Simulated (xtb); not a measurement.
**[C2H8B2]− (SMILES [BH2-]B(C)C) at 5 levels**

We compute a comparison of 5 runs (GFN2-xTB) of [C2H8B2]−. 

Program for the calculation: xtb 6.7.1.

## Step 1: The molecule

[C2H8B2]−: 12 atoms, total charge -1, spin state doublet. As SMILES, `[BH2-]B(C)C`. Geometry: relaxed at GFN2-xTB.

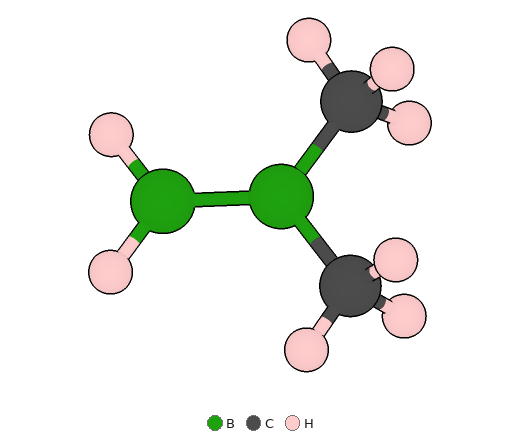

The structure, seen from a chosen angle (boron green, carbon dark grey, hydrogen pink).

## Step 2: A single-point energy at GFN2-xTB (ALPB dioxane) (run 1)

Contents of input.xyz:

```xyz
12
C2H8B2
B     -0.572540     1.709330    -0.253030
B     -0.072920     0.220610    -0.032980
C      0.127800    -0.491380     1.424640
C      0.313060    -0.822780    -1.230530
H     -0.858720     2.487680     0.640830
H     -0.725610     2.240250    -1.340160
H     -0.537480    -1.355260     1.558870
H     -0.067670     0.183160     2.263430
H      1.146620    -0.877440     1.564470
H      0.173100    -0.401650    -2.230910
H      1.360680    -1.149960    -1.173380
H     -0.286320    -1.742560    -1.191240
```

Started as:

```sh
$ xtb input.xyz --alpb dioxane --sp -c -1 -u 1 -P 1 | tee out.txt
```

Standard output:

```text
* xtb version 6.7.1
[...]
      * Solvation model:               ALPB
        Solvent                        dioxane
[...]
        Solvent mass                       8.8110E+01 g/mol
[...]
          :  # basis functions                  24          :
[...]
          :  # electrons                        23          :
[...]
          :  Hamiltonian                  GFN2-xTB          :
[...]
          :  net charge                         -1          :
          :  unpaired electrons                  1          :
[...]
   *** convergence criteria satisfied after 13 iterations ***
[...]
         ::                     SUMMARY                     ::
         :::::::::::::::::::::::::::::::::::::::::::::::::::::
         :: total energy             -10.992078322456 Eh    ::
         :: total w/o Gsasa/hb       -10.981161543837 Eh    ::
         :: gradient norm              0.008340188933 Eh/a0 ::
         :: HOMO-LUMO gap              3.924941140819 eV    ::
         ::.................................................::
         :: SCC energy               -11.133871158470 Eh    ::
         :: -> isotropic ES            0.157591889581 Eh    ::
         :: -> anisotropic ES          0.024068117126 Eh    ::
         :: -> anisotropic XC          0.003163700631 Eh    ::
         :: -> dispersion             -0.007099073351 Eh    ::
         :: -> Gsolv                  -0.061562392061 Eh    ::
         ::    -> Gelec               -0.050645613442 Eh    ::
         ::    -> Gsasa               -0.010031099738 Eh    ::
         ::    -> Ghb                 -0.003656786857 Eh    ::
         ::    -> Gshift               0.002771107977 Eh    ::
[...]
        12        1.0000           -0.1404095              -3.8207 (HOMO)
        13                          0.0038294               0.1042 (LUMO)
[...]
     #   Z          covCN         q      C6AA      α(0)
     1   5 B        2.804     0.105    19.713     7.419
     2   5 B        2.752     0.065    20.416     7.562
     3   6 C        3.660    -0.154    23.804     7.001
     4   6 C        3.660    -0.154    23.802     7.000
     5   1 H        0.916    -0.294    21.574     7.265
     6   1 H        0.915    -0.294    21.583     7.266
     7   1 H        0.923    -0.046     3.990     3.124
     8   1 H        0.924    -0.045     3.963     3.113
     9   1 H        0.923    -0.046     3.995     3.126
    10   1 H        0.924    -0.045     3.966     3.114
    11   1 H        0.923    -0.046     3.995     3.126
    12   1 H        0.923    -0.046     3.991     3.124
[...]
molecular dipole:
                 x           y           z       tot (Debye)
 q only:        0.474      -1.417       0.210
   full:        0.572      -1.713       0.254       4.635
molecular quadrupole (traceless):
[...]
          | TOTAL ENERGY              -10.992078322456 Eh   |
          | GRADIENT NORM               0.008340188933 Eh/α |
          | HOMO-LUMO GAP               3.924941140819 eV   |
           -------------------------------------------------
[...]
```

Standard error:

```text
normal termination of xtb
```

It took 0.03 s on 1 thread of Intel Xeon Platinum 8375C at 2.90GHz (Ice Lake), shared host.

## Step 3: The energy at GFN2-xTB (ALPB ethanol) (run 2)

Contents of mol.xyz:

```xyz
12
start
B     -0.57254     1.70933    -0.25303
B     -0.07292     0.22061    -0.03298
C      0.12780    -0.49138     1.42464
C      0.31306    -0.82278    -1.23053
H     -0.85872     2.48768     0.64083
H     -0.72561     2.24025    -1.34016
H     -0.53748    -1.35526     1.55887
H     -0.06767     0.18316     2.26343
H      1.14662    -0.87744     1.56447
H      0.17310    -0.40165    -2.23091
H      1.36068    -1.14996    -1.17338
H     -0.28632    -1.74256    -1.19124
```

Started as:

```sh
$ xtb mol.xyz --sp --alpb ethanol --gfn 2 -c -1 --uhf 1 | tee mol.out
```

Standard output, shortened:

```text
* xtb version 6.7.1
[...]
      * Solvation model:               ALPB
        Solvent                        ethanol
[...]
        Solvent mass                       4.6070E+01 g/mol
[...]
          :  # basis functions                  24          :
[...]
          :  # electrons                        23          :
[...]
          :  Hamiltonian                  GFN2-xTB          :
[...]
          :  net charge                         -1          :
          :  unpaired electrons                  1          :
[...]
   *** convergence criteria satisfied after 13 iterations ***
[...]
         ::                     SUMMARY                     ::
         :::::::::::::::::::::::::::::::::::::::::::::::::::::
         :: total energy             -11.014828144390 Eh    ::
         :: total w/o Gsasa/hb       -11.003990860853 Eh    ::
         :: gradient norm              0.010683769028 Eh/a0 ::
         :: HOMO-LUMO gap              3.925885436070 eV    ::
         ::.................................................::
         :: SCC energy               -11.156620980404 Eh    ::
         :: -> isotropic ES            0.157654122763 Eh    ::
         :: -> anisotropic ES          0.024066511500 Eh    ::
         :: -> anisotropic XC          0.003163594021 Eh    ::
         :: -> dispersion             -0.007176775533 Eh    ::
         :: -> Gsolv                  -0.084646440935 Eh    ::
         ::    -> Gelec               -0.073809157398 Eh    ::
         ::    -> Gsasa               -0.009400244858 Eh    ::
         ::    -> Ghb                 -0.004848302314 Eh    ::
         ::    -> Gshift               0.003411263635 Eh    ::
[...]
        12        1.0000           -0.1883115              -5.1242 (HOMO)
        13                         -0.0440378              -1.1983 (LUMO)
[...]
molecular dipole:
                 x           y           z       tot (Debye)
 q only:        0.496      -1.482       0.220
   full:        0.586      -1.753       0.260       4.745
molecular quadrupole (traceless):
[...]
          | TOTAL ENERGY              -11.014828144390 Eh   |
          | GRADIENT NORM               0.010683769028 Eh/α |
          | HOMO-LUMO GAP               3.925885436070 eV   |
           -------------------------------------------------
[...]
```

Standard error:

```text
normal termination of xtb
```

Run time: 0.034 s. Hardware: 1 thread of Intel Xeon Platinum 8375C at 2.90GHz (Ice Lake), shared host.

## Step 4: A single-point energy at GFN2-xTB (ALPB ether) (run 3)

Contents of .CHRG:

```
-1
```

Contents of .UHF:

```
1
```

Contents of start.xyz:

```xyz
12

B     -0.57254     1.70933    -0.25303
B     -0.07292     0.22061    -0.03298
C      0.12780    -0.49138     1.42464
C      0.31306    -0.82278    -1.23053
H     -0.85872     2.48768     0.64083
H     -0.72561     2.24025    -1.34016
H     -0.53748    -1.35526     1.55887
H     -0.06767     0.18316     2.26343
H      1.14662    -0.87744     1.56447
H      0.17310    -0.40165    -2.23091
H      1.36068    -1.14996    -1.17338
H     -0.28632    -1.74256    -1.19124
```

Started as:

```sh
$ xtb start.xyz --gfn 2 --alpb ether --sp > start.out 2> xtb.err
```

Standard output, shortened:

```text
* xtb version 6.7.1
[...]
      * Solvation model:               ALPB
        Solvent                        ether
[...]
        Solvent mass                       7.4120E+01 g/mol
[...]
          :  # basis functions                  24          :
[...]
          :  # electrons                        23          :
[...]
          :  Hamiltonian                  GFN2-xTB          :
[...]
          :  net charge                         -1          :
          :  unpaired electrons                  1          :
[...]
   *** convergence criteria satisfied after 13 iterations ***
[...]
         ::                     SUMMARY                     ::
         :::::::::::::::::::::::::::::::::::::::::::::::::::::
         :: total energy             -11.003378445581 Eh    ::
         :: total w/o Gsasa/hb       -10.991505413036 Eh    ::
         :: gradient norm              0.010375855596 Eh/a0 ::
         :: HOMO-LUMO gap              3.924826328051 eV    ::
         ::.................................................::
         :: SCC energy               -11.145171281595 Eh    ::
         :: -> isotropic ES            0.156544451267 Eh    ::
         :: -> anisotropic ES          0.024164143819 Eh    ::
         :: -> anisotropic XC          0.003123192829 Eh    ::
         :: -> dispersion             -0.007202622345 Eh    ::
         :: -> Gsolv                  -0.073160082018 Eh    ::
         ::    -> Gelec               -0.061287049472 Eh    ::
         ::    -> Gsasa               -0.011287966386 Eh    ::
         ::    -> Ghb                 -0.005538503736 Eh    ::
         ::    -> Gshift               0.004953437577 Eh    ::
[...]
        12        1.0000           -0.1646887              -4.4814 (HOMO)
        13                         -0.0204540              -0.5566 (LUMO)
[...]
molecular dipole:
                 x           y           z       tot (Debye)
 q only:        0.483      -1.442       0.214
   full:        0.577      -1.726       0.256       4.672
molecular quadrupole (traceless):
[...]
          | TOTAL ENERGY              -11.003378445581 Eh   |
          | GRADIENT NORM               0.010375855596 Eh/α |
          | HOMO-LUMO GAP               3.924826328051 eV   |
           -------------------------------------------------
[...]
```

Standard error:

```text
normal termination of xtb
```

Run time: 0.03 s. Hardware: 1 thread of Intel Xeon Platinum 8375C at 2.90GHz (Ice Lake), shared host.

Run 4 isn't shown in full; the table further down has it.

## Step 5: The energy at GFN2-xTB (ALPB toluene) (run 5)

Contents of mol.xyz:

```xyz
12
C2H8B2
B     -0.572540     1.709330    -0.253030
B     -0.072920     0.220610    -0.032980
C      0.127800    -0.491380     1.424640
C      0.313060    -0.822780    -1.230530
H     -0.858720     2.487680     0.640830
H     -0.725610     2.240250    -1.340160
H     -0.537480    -1.355260     1.558870
H     -0.067670     0.183160     2.263430
H      1.146620    -0.877440     1.564470
H      0.173100    -0.401650    -2.230910
H      1.360680    -1.149960    -1.173380
H     -0.286320    -1.742560    -1.191240
```

Started as:

```sh
$ xtb mol.xyz --gfn 2 --chrg -1 --uhf 1 --alpb toluene --sp | tee mol.out
```

Standard output, shortened:

```text
* xtb version 6.7.1
[...]
      * Solvation model:               ALPB
        Solvent                        toluene
[...]
        Solvent mass                       7.8110E+01 g/mol
[...]
          :  # basis functions                  24          :
[...]
          :  # electrons                        23          :
[...]
          :  Hamiltonian                  GFN2-xTB          :
[...]
          :  net charge                         -1          :
          :  unpaired electrons                  1          :
[...]
   *** convergence criteria satisfied after 12 iterations ***
[...]
         ::                     SUMMARY                     ::
         :::::::::::::::::::::::::::::::::::::::::::::::::::::
         :: total energy             -11.002883652820 Eh    ::
         :: total w/o Gsasa/hb       -10.996231362243 Eh    ::
         :: gradient norm              0.004033257809 Eh/a0 ::
         :: HOMO-LUMO gap              3.925325180118 eV    ::
         ::.................................................::
         :: SCC energy               -11.144676488834 Eh    ::
         :: -> isotropic ES            0.158539507302 Eh    ::
         :: -> anisotropic ES          0.023906713752 Eh    ::
         :: -> anisotropic XC          0.003206807463 Eh    ::
         :: -> dispersion             -0.006942372615 Eh    ::
         :: -> Gsolv                  -0.072060570824 Eh    ::
         ::    -> Gelec               -0.065408280247 Eh    ::
         ::    -> Gsasa               -0.008860433716 Eh    ::
         ::    -> Ghb                  0.000000000000 Eh    ::
         ::    -> Gshift               0.002208143139 Eh    ::
[...]
        12        1.0000           -0.1647508              -4.4831 (HOMO)
        13                         -0.0204978              -0.5578 (LUMO)
[...]
molecular dipole:
                 x           y           z       tot (Debye)
 q only:        0.454      -1.357       0.201
   full:        0.560      -1.677       0.249       4.539
molecular quadrupole (traceless):
[...]
          | TOTAL ENERGY              -11.002883652820 Eh   |
          | GRADIENT NORM               0.004033257809 Eh/α |
          | HOMO-LUMO GAP               3.925325180118 eV   |
           -------------------------------------------------
[...]
```

Standard error:

```text
normal termination of xtb
```

Run time: 0.03 s. Hardware: 1 thread of Intel Xeon Platinum 8375C at 2.90GHz (Ice Lake), shared host.

## Step 6: Overview of the runs

| run | level | energy (Eh) | HOMO energy (eV) | LUMO energy (eV) | dispersion energy (kJ/mol) | wall time |
| --- | --- | --- | --- | --- | --- | --- |
| 1 | GFN2-xTB (ALPB dioxane) | -10.992078 | -3.82 | 0.10 | -18.64 | 0.03 s |
| 2 | GFN2-xTB (ALPB ethanol) | -11.014828 | -5.12 | -1.20 | -18.84 | 0.034 s |
| 3 | GFN2-xTB (ALPB ether) | -11.003378 | -4.48 | -0.56 | -18.91 | 0.03 s |
| 4 | GFN2-xTB (ALPB octanol) | -11.011040 | -4.98 | -1.06 | -19.04 | 0.03 s |
| 5 | GFN2-xTB (ALPB toluene) | -11.002884 | -4.48 | -0.56 | -18.23 | 0.03 s |

## Step 7: What came out

| quantity | value |
| --- | --- |
| run 5: total energy | -11.00288 Eh |
| run 5: HOMO energy (partly filled) | -4.48 eV |
| run 5: LUMO energy | -0.56 eV |
| run 5: dispersion energy | -18.23 kJ/mol |
| run 5: solvent term in the energy | -189.2 kJ/mol |
| run 5: mean polarisability (D4 model) | 61.5 bohr³ |

What this shows: Over the runs the total energy spans 0.619 eV. All runs together took 0.15 s, the longest 0.034 s.
